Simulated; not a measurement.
# C2H4 on Mg(0001), hcp start, 2x2 cell: work function, bands and core levels, part 2 of 4

What would XPS and UPS show for C2H4 on Mg(0001), hcp start, 2x2 cell?

DFT, PBE, plane-wave PAW, default files, scalar-relativistic.

So far, work function, upper face (eV): step 2 (the clean face) 3.76.

### 3. Relaxation

System of this step: Mg8H2C. The cell holds 22 atoms: 4 H, 2 C and 16 Mg. Cell: a = 6.380 Å, b = 6.380 Å, c = 24.485 Å, α = 90.0°, β = 90.0°, γ = 60.0°. It derives from Mg. How the cell was made: adsorbate; added: C2H4; site: hcp; coverage 0.25 monolayer; cell: 2x2; on one face. Regions: ad, 6 atoms (4 H and 2 C); L1, 4 atoms (4 Mg); L2, 4 atoms (4 Mg); L3, 4 atoms (4 Mg); rest, 4 atoms (4 Mg). Vacuum lies along c.

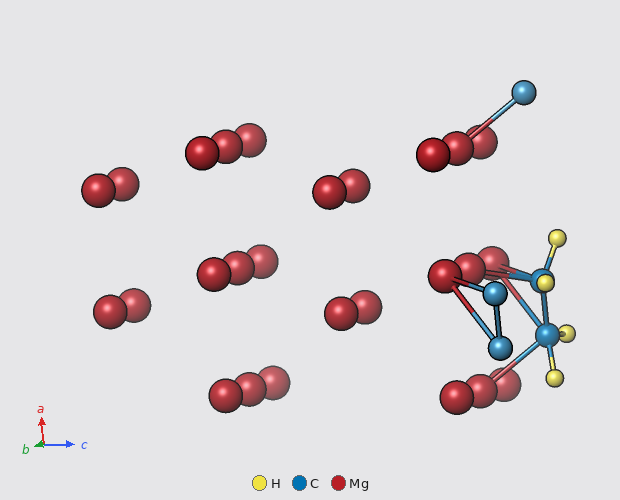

The cell of this step (hydrogen yellow, carbon blue, magnesium red). Some periodic images of atoms are drawn too.

The cut or typed positions aren't at rest, and spectra shift with geometry, so the relaxation comes first. 8 atoms are held to stand for the bulk. A dipole correction cancels the field between unlike faces.

input.yaml

```yaml
crystal:
  lattice:
    - [6.38, 0.0, 0.0]
    - [3.19, 5.5252420761, 0.0]
    - [0.0, 0.0, 24.485]
  atoms:
    - { symbol: H, position: [0.055367454, 0.499841875, 0.693690014] }
    - { symbol: H, position: [0.221525731, 0.166824792, 0.693690014] }
    - { symbol: H, position: [0.447577616, 0.499841875, 0.693690014] }
    - { symbol: H, position: [0.614502208, 0.166824792, 0.693690014] }
    - { symbol: C, position: [0.223286663, 0.333333333, 0.683479681] }
    - { symbol: C, position: [0.447528432, 0.333333333, 0.683479681] }
    - { symbol: Mg, position: [0.0, 0.0, 0.624259751] }
    - { symbol: Mg, position: [0.5, 0.0, 0.624259751] }
    - { symbol: Mg, position: [0.0, 0.5, 0.624259751] }
    - { symbol: Mg, position: [0.5, 0.5, 0.624259751] }
    - { symbol: Mg, position: [0.833333333, 0.333333333, 0.518276496] }
    - { symbol: Mg, position: [0.333333333, 0.333333333, 0.518276496] }
    - { symbol: Mg, position: [0.833333333, 0.833333333, 0.518276496] }
    - { symbol: Mg, position: [0.333333333, 0.833333333, 0.518276496] }
    - { symbol: Mg, position: [0.0, 0.0, 0.412293241] }
    - { symbol: Mg, position: [0.5, 0.0, 0.412293241] }
    - { symbol: Mg, position: [0.0, 0.5, 0.412293241] }
    - { symbol: Mg, position: [0.5, 0.5, 0.412293241] }
    - { symbol: Mg, position: [0.833333333, 0.333333333, 0.306309986] }
    - { symbol: Mg, position: [0.333333333, 0.333333333, 0.306309986] }
    - { symbol: Mg, position: [0.833333333, 0.833333333, 0.306309986] }
    - { symbol: Mg, position: [0.333333333, 0.833333333, 0.306309986] }
kpoints:
  mp_grid: { grid: [6, 6, 1] }
scf:
  occupations: { method: fermi_dirac, width: 0.05 }
  n_extra_bands: 17
hamiltonian:
  xc: pbe
  pseudopotentials: { kind: paw }
output:
  forces: true
  write_potential: true
  volumetric_format: []
efield:
  axis: 3
  dipole_correction: true
relax:
  f_tol: 0.03
  max_steps: 45
  constraints: [{ sites: [14, 15, 16, 17, 18, 19, 20, 21] }]
```

Run with:

```sh
$ dft run input.yaml --threads 8 --pin off --max-ram 20480MiB --backend cpu --events-out ev --progress --plain --runs-dir out
```

Numbers of over 12 decimals in the logs are rounded to 6 here.

What it wrote:

```text
[...]
Crystal: 22 atoms, lattice volume = 863.122 Å³
Basis set: ecut = 420 eV, 16905 PW (Γ), exchange–correlation on 90×90×360 points (8 copies of the dense FFT grid, shifted against one another)
Bands: 103, of which v1, the nominal top of the filled ones, is band 86 counted from 1 (85 counted from 0)
Symmetry: 1 space group operations
[...]
k-points: 20 of 36 (time reversal used)
[...]
SCF iter   1: F=—  HF=-31341.023851 eV  |F-HF|=—  |Δ(HF+E_count)|=         —  Δρ=4.52e-3  dr2=4.70e-1  ethr=1.77e-3  p=0.046 e·Å  D=9.68e-3 V/Å  ΔV_dip=-0.24 eV  dr2_dipole=1.25e-1  V_vac-E_F(+/−)=3.64/3.88 eV  ⟨swp⟩=12.8  Hψ=10505  notcnv=0  defer=41
[...]
SCF iter   6: F=-31340.978000 eV  HF=-31340.978000 eV  |F-HF|=1.87e-7  |Δ(HF+E_count)|=   5.69e-6  Δρ=7.58e-6  dr2=1.32e-6  ethr=1.31e-8  p=0.029 e·Å  D=6.13e-3 V/Å  ΔV_dip=-0.15 eV  dr2_dipole=2.81e-7  V_vac-E_F(+/−)=3.61/3.76 eV  ⟨swp⟩=12.1  Hψ=17527  notcnv=0
SCF 1 converged in 6 iterations: F = -31340.978000 eV  dr2 = 1.32e-6
[...]
relax step   1: F+E_penalty+E_count = -31340.97800022 eV  Δ(F+E_penalty+E_count) = +0.000e0 eV  max|allowed force component| = 3.732e0 eV/Å  Δτ_max = 0.0000 Å  (6 SCF iters, dr2 threshold 2.25e-5 eV, accepted)
[...]
SCF iter   5: F=-31342.248332 eV  HF=-31342.248361 eV  |F-HF|=2.82e-5  |Δ(HF+E_count)|=   1.62e-5  Δρ=3.77e-5  dr2=3.71e-5  ethr=5.81e-8  p=0.046 e·Å  D=9.68e-3 V/Å  ΔV_dip=-0.24 eV  dr2_dipole=8.58e-6  V_vac-E_F(+/−)=3.53/3.76 eV  ⟨swp⟩=10.9  Hψ=16955  notcnv=0
SCF 2 converged in 5 iterations: F = -31342.248332 eV  dr2 = 3.71e-5
relax step   2: F+E_penalty+E_count = -31342.24833233 eV  Δ(F+E_penalty+E_count) = -1.270e0 eV  max|allowed force component| = 1.841e0 eV/Å  Δτ_max = 0.1947 Å  (5 SCF iters, dr2 threshold 1.00e-4 eV, accepted)
SCF iter   1: F=—  HF=-31343.017822 eV  |F-HF|=—  |Δ(HF+E_count)|=         —  Δρ=7.44e-3  dr2=3.32e-1  ethr=1.44e-3  p=0.046 e·Å  D=9.68e-3 V/Å  ΔV_dip=-0.24 eV  dr2_dipole=2.45e-3  V_vac-E_F(+/−)=3.51/3.75 eV  ⟨swp⟩=4.8  Hψ=4800  notcnv=0  defer=101
[...]
SCF iter   5: F=-31342.958816 eV  HF=-31342.958866 eV  |F-HF|=4.95e-5  |Δ(HF+E_count)|=   5.84e-6  Δρ=3.25e-5  dr2=4.71e-5  ethr=5.81e-8  p=0.067 e·Å  D=1.40e-2 V/Å  ΔV_dip=-0.34 eV  dr2_dipole=1.47e-5  V_vac-E_F(+/−)=3.40/3.74 eV  ⟨swp⟩=10.6  Hψ=16095  notcnv=0
SCF 3 converged in 5 iterations: F = -31342.958816 eV  dr2 = 4.71e-5
relax step   3: F+E_penalty+E_count = -31342.95881613 eV  Δ(F+E_penalty+E_count) = -7.105e-1 eV  max|allowed force component| = 1.037e0 eV/Å  Δτ_max = 0.1947 Å  (5 SCF iters, dr2 threshold 1.00e-4 eV, accepted)
[...]
relax step   4: F+E_penalty+E_count = -31343.16845215 eV  Δ(F+E_penalty+E_count) = -2.096e-1 eV  max|allowed force component| = 2.541e-1 eV/Å  Δτ_max = 0.2000 Å  (5 SCF iters, dr2 threshold 1.00e-4 eV, accepted)
[...]
relax step   5: F+E_penalty+E_count = -31343.22732974 eV  Δ(F+E_penalty+E_count) = -5.888e-2 eV  max|allowed force component| = 7.701e-2 eV/Å  Δτ_max = 0.2000 Å  (6 SCF iters, dr2 threshold 4.04e-6 eV, accepted)
[...]
relax step   6: F+E_penalty+E_count = -31343.23298069 eV  Δ(F+E_penalty+E_count) = -5.651e-3 eV  max|allowed force component| = 6.400e-2 eV/Å  Δτ_max = 0.0730 Å  (7 SCF iters, accepted)
[...]
relax step   7: F+E_penalty+E_count = -31343.23064047 eV  Δ(F+E_penalty+E_count) = +2.340e-3 eV  max|allowed force component| = 2.299e-1 eV/Å  Δτ_max = 0.0392 Å  (7 SCF iters, rejected (line search))
[...]
relax step   8: F+E_penalty+E_count = -31343.23401183 eV  Δ(F+E_penalty+E_count) = -1.031e-3 eV  max|allowed force component| = 2.087e-2 eV/Å  Δτ_max = 0.0196 Å  (5 SCF iters, accepted)
SCF iter   1: F=—  HF=-31343.239021 eV  |F-HF|=—  |Δ(HF+E_count)|=         —  Δρ=1.88e-3  dr2=2.31e-2  ethr=8.91e-5  p=0.056 e·Å  D=1.18e-2 V/Å  ΔV_dip=-0.29 eV  dr2_dipole=1.77e-3  V_vac-E_F(+/−)=3.43/3.72 eV  ⟨swp⟩=3.1  Hψ=3884  notcnv=0  defer=122
[...]
SCF iter   7: F=-31343.234479 eV  HF=-31343.234479 eV  |F-HF|=3.02e-10  |Δ(HF+E_count)|=   4.76e-8  Δρ=6.40e-7  dr2=8.62e-9  ethr=5.81e-11  p=0.056 e·Å  D=1.18e-2 V/Å  ΔV_dip=-0.29 eV  dr2_dipole=1.47e-10  V_vac-E_F(+/−)=3.43/3.72 eV  ⟨swp⟩=9.9  Hψ=11961  notcnv=0
SCF 9 converged in 7 iterations: F = -31343.234479 eV  dr2 = 8.62e-9
relax step   9: F+E_penalty+E_count = -31343.23447903 eV  Δ(F+E_penalty+E_count) = -4.672e-4 eV  max|allowed force component| = 7.307e-3 eV/Å  Δτ_max = 0.0320 Å  (7 SCF iters, accepted)
NSCF: frozen V_eff on 20 k-points
[...]
SCF converged after 7 iterations
Free energy (F): -31343.234479 eV
[...]
Internal energy: -31343.167601 eV  (E = F + TS)
E sigma→0 (E₀):  -31343.201040 eV
Entropy (-TS):   -0.066878 eV (-3.040 meV/atom)
Fermi energy:    0.710837 eV
Dipole field:    D = 0.011759 V/Å  (p = 0.056090 e·Å, saw-weighted, corrected)
Work function:   Φ+ = 3.4289 eV   Φ− = 3.7168 eV
[...]
--- Forces (eV/Å), atoms counted from 1 ---
  atom   1  H     -0.00206132     0.00166819     0.00178963
  atom   2  H     -0.00028923    -0.00014142     0.00193268
  atom   3  H     -0.00095379     0.00123799     0.00244298
  atom   4  H      0.00157090     0.00003331     0.00148753
  atom   5  C     -0.00583044    -0.00124938    -0.00627418
  atom   6  C      0.00669512    -0.00730703    -0.00688887
  atom   7  Mg     0.00027058    -0.00225242     0.00096803
  atom   8  Mg    -0.00003686    -0.00180817     0.00115244
  atom   9  Mg    -0.00185437     0.00074655     0.00074310
  atom  10  Mg     0.00166012     0.00139326     0.00031491
  atom  11  Mg    -0.00005481    -0.00125164     0.00030765
  atom  12  Mg     0.00006504    -0.00075093    -0.00037402
  atom  13  Mg    -0.00039626     0.00059363     0.00026800
  atom  14  Mg     0.00039182     0.00052147     0.00039598
  atom  15  Mg     0.00002402     0.00010662     0.05891917
  atom  16  Mg     0.00025781     0.05057429     0.01956667
  atom  17  Mg     0.02666989    -0.02078434     0.05046349
  atom  18  Mg    -0.02617275    -0.02089698     0.05034810
  atom  19  Mg    -0.00009866    -0.01578710    -0.05696689
  atom  20  Mg     0.00008270    -0.00860639    -0.02922660
  atom  21  Mg     0.00551236     0.01211867    -0.04569084
  atom  22  Mg    -0.00545122     0.01199219    -0.04568524
  max |Σ_I F_I| component: 1.50e-4 eV/Å
--- Band table (eV; the first three rows and the last of 20) ---
  k-point 0: bands = [... 82 lower, -0.4338, -0.3445, -0.2933, -0.2765, 0.0732, 0.4364, 0.9185, 1.0243, ... 13 higher]
  k-point 1: bands = [... 82 lower, -0.2247, -0.1565, 0.0862, 0.2940, 0.3766, 0.7356, 0.8405, 1.1589, ... 13 higher]
  k-point 2: bands = [... 82 lower, -0.1024, 0.2318, 0.4692, 0.7586, 0.8995, 1.0846, 1.6972, 1.8388, ... 13 higher]
  k-point 19: bands = [... 82 lower, -0.3377, 0.1517, 0.3688, 1.0902, 1.1190, 1.5240, 2.0409, 2.3191, ... 13 higher]
--- Relaxed structure (9 steps of the walk, 8 accepted, 0 SCFs on fresh bases) ---
  F+E_penalty+E_count = -31343.23447903 eV   max|allowed force component| = 7.307e-3 eV/Å
  atoms:
    - { symbol: H, position: [0.094799, 0.442952, 0.718894] }
    - { symbol: H, position: [0.247313, 0.125969, 0.721252] }
    - { symbol: H, position: [0.463621, 0.442946, 0.718850] }
    - { symbol: H, position: [0.627919, 0.125965, 0.721247] }
    - { symbol: C, position: [0.241122, 0.279283, 0.699244] }
    - { symbol: C, position: [0.480818, 0.279267, 0.699234] }
    - { symbol: Mg, position: [0.00390977, -0.00779289, 0.619872] }
    - { symbol: Mg, position: [0.486791, 0.026739, 0.628377] }
    - { symbol: Mg, position: [-0.00605898, 0.497647, 0.625450] }
    - { symbol: Mg, position: [0.508896, 0.497738, 0.625412] }
    - { symbol: Mg, position: [0.834322, 0.331566, 0.518521] }
    - { symbol: Mg, position: [0.331985, 0.336217, 0.518822] }
    - { symbol: Mg, position: [0.829680, 0.834082, 0.517517] }
    - { symbol: Mg, position: [0.336315, 0.834106, 0.517510] }
    - { symbol: Mg, position: [0.0, 0.0, 0.412293] }
    - { symbol: Mg, position: [0.5, 0.0, 0.412293] }
    - { symbol: Mg, position: [2.7755575615628914e-17, 0.500000, 0.412293] }
    - { symbol: Mg, position: [0.500000, 0.500000, 0.412293] }
    - { symbol: Mg, position: [0.833333, 0.333333, 0.306310] }
    - { symbol: Mg, position: [0.333333, 0.333333, 0.306310] }
    - { symbol: Mg, position: [0.833333, 0.833333333, 0.306310] }
    - { symbol: Mg, position: [0.333333, 0.833333333, 0.306310] }
```

Run time: 99 s. Hardware: 8 threads of Intel Xeon at 2.60GHz (Ice Lake), shared host; peak memory 3.8 GiB; 13 min of CPU time.

The steps of the relaxation:

```tsv
step	energy less that of the first step (eV)	largest force component (eV/Å)
1	0.0000	3.7317
2	-1.2703	1.8412
3	-1.9808	1.0372
4	-2.1905	0.2541
5	-2.2493	0.0770
6	-2.2550	0.0640
7	-2.2526	0.2299
8	-2.2560	0.0209
9	-2.2565	0.0073
```

Relaxation step 7 was tried and not accepted.

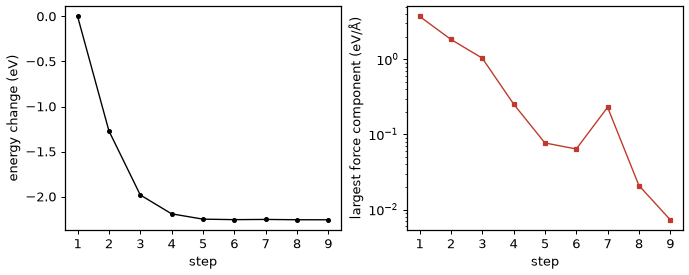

Energy and largest force along the relaxation.

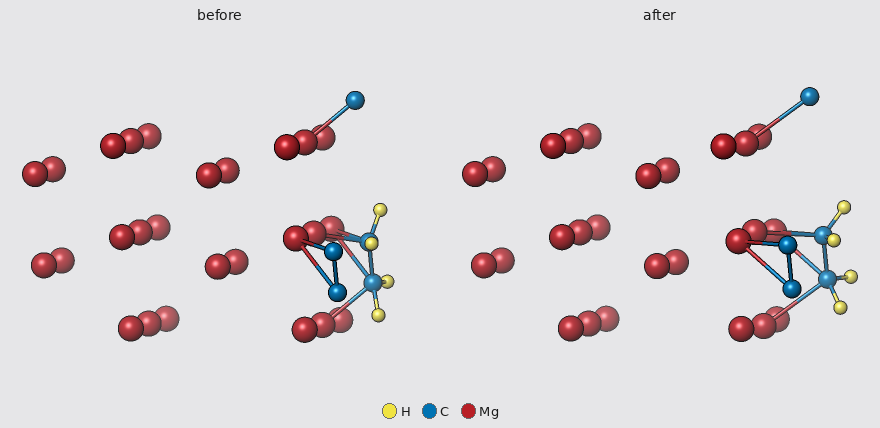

Before and after, at one scale.

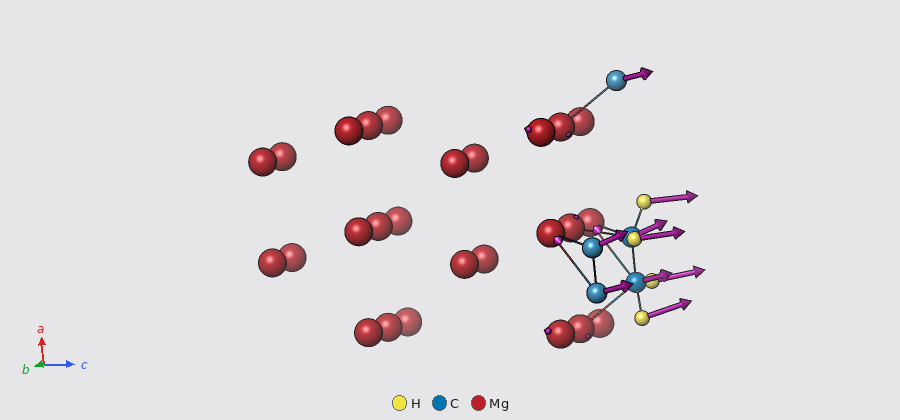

Displacements in the relaxation, exaggerated; the longest in the cell stands for 0.71 Å. Some periodic images of atoms are drawn too.

The atoms that moved most (Å):

```tsv
atom	dx	dy	dz	length
H4	-0.045	-0.226	0.675	0.713
H2	0.034	-0.226	0.675	0.712
H3	-0.079	-0.314	0.616	0.696
H1	0.070	-0.314	0.617	0.696
C5	-0.059	-0.299	0.386	0.492
C6	0.040	-0.299	0.386	0.490
Mg8	0.001	0.148	0.101	0.179
Mg7	0.000	-0.043	-0.107	0.116
```

Numbers from this step:

| Item | Value |
| --- | --- |
| free energy | -31343.2345 eV |
| energy at zero smearing | -31343.2010 eV |
| smearing term TS | 0.06688 eV |
| Fermi energy | 0.7108 eV |
| symmetry operations | 1 |
| work function, upper face | 3.429 eV |
| work function, lower face | 3.717 eV |

The relaxation ends 103 meV an atom lower, with a largest force component of 0.0073 eV/Å on the free atoms. Between step 2 and this run (22 atoms) the value for the work function, upper face moves from 3.76 eV to 3.43 eV (-9 %).

(Continued in part 3 of 4.)

[Logs are printed without paths, hosts, clocks, repeated set-up lines and the standing remarks that a program may print on its own settings, such as how far it seeks lower states.]

[Hosts, paths, dates, database ids (printed as entryN), source tags and the programs' standing remarks are cut or masked in the printed files.]

[Maps of the electrostatic potential energy from the program leave out the sawtooth potential of an applied field or a dipole correction, so their vacuum need not be flat; work functions include it.]
